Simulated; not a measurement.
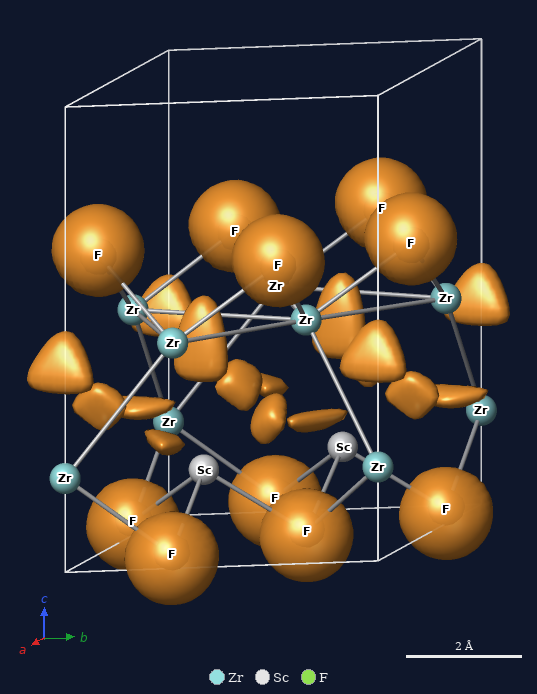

The picture shows: Zr₂ScF₃. Isosurface of the electron localisation function at 0.7 (orange), seen slightly off an axis. Core shells and regions of very low density are left out. Sticks mark near contacts.

Space group P31m; a generated structure, not necessarily the stable one; changed on purpose from its base cell (volume × 1.03, shape and atoms relaxed).

All numbers below come from an electronic-structure code, DFT PBE, scalar-relativistic, plane waves, PAW.

```
Zr Sc F
1.0
     5.58192    0.00000    0.00000
    -2.79096    4.83409    0.00000
     0.00000    0.00000    8.29813
Zr Sc F
4 2 6
Direct
  0.00000 0.00000 0.20182
  0.34372 0.00000 0.48411
  0.00000 0.34372 0.48411
  0.65628 0.65628 0.48411
  0.66667 0.33333 0.17192
  0.33333 0.66667 0.17192
  0.00000 0.34095 0.03027
  0.34095 0.00000 0.03027
  0.65905 0.65905 0.03027
  0.00000 0.68059 0.64373
  0.68059 0.00000 0.64373
  0.31941 0.31941 0.64373
```

> Where are the electrons localised?

At this value the surface marks out six regions wrapped around F (the valence shell of each) and nine pockets between the atoms, centred on no nucleus (multi-centre or interstitial), counted in one cell of 12 atoms. Regions shared between cells count once.

Values along some short contacts:
Sc–F (2.18 Å): the ELF peaks at about 0.80 in the valence shell of F, 0.6 Å from its nucleus, and drops to about 0.05 between the two atoms: no localised pair shows between them. Zr–F (2.28 Å): the ELF is about 0.10 at the midpoint: no localised pair shows between them.

The PBE fixed-volume relaxation behind this (12 atoms in its input) took 4.5 min of wall time on one thread of Intel Xeon 6975P-C (Granite Rapids), with a peak memory of 0.74 GiB. Command: `dft run input.yaml --threads 1 --pin off --max-ram 2560MiB --backend cpu --events-out ev --progress --plain --runs-dir out`. The host was shared, so the time is rough. The program was a development build.
